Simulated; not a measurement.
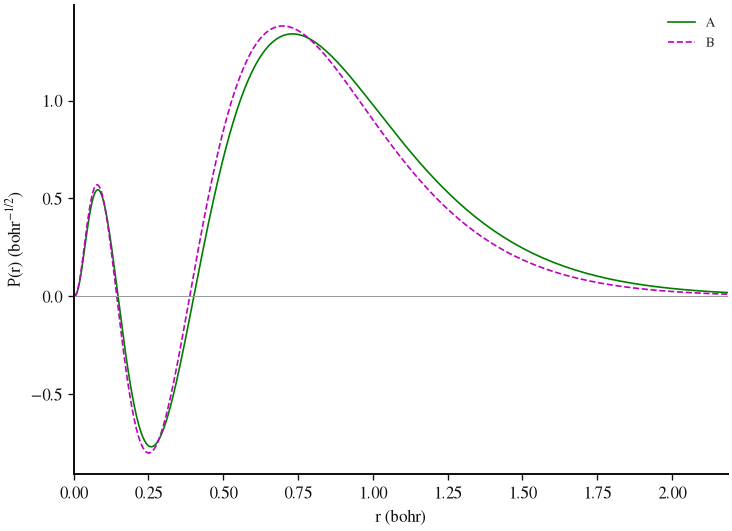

Two nuclei with the same 79 electrons, [Xe] 4f14 5d10 6s1 (high spin), were computed: Am¹⁶⁺; Bk¹⁸⁺. Method: scalar-relativistic Kohn-Sham, LB94 model potential, spin-polarised, spherical densities, finite nucleus; computed with the in-house radial solver.

The plot shows P(r) = r R(r) of the 5d down orbital in both runs (large components where relativistic).

Question: Assign A and B.

Answer: A is Am¹⁶⁺ (⟨r⟩ = 0.781 bohr, eigenvalue −407.6 eV); B is Bk¹⁸⁺ (⟨r⟩ = 0.741 bohr, eigenvalue −480.4 eV). The larger nuclear charge pulls the orbital in.

Run times: two timed runs behind this took 15 s of wall time each, on one thread (processor not recorded).
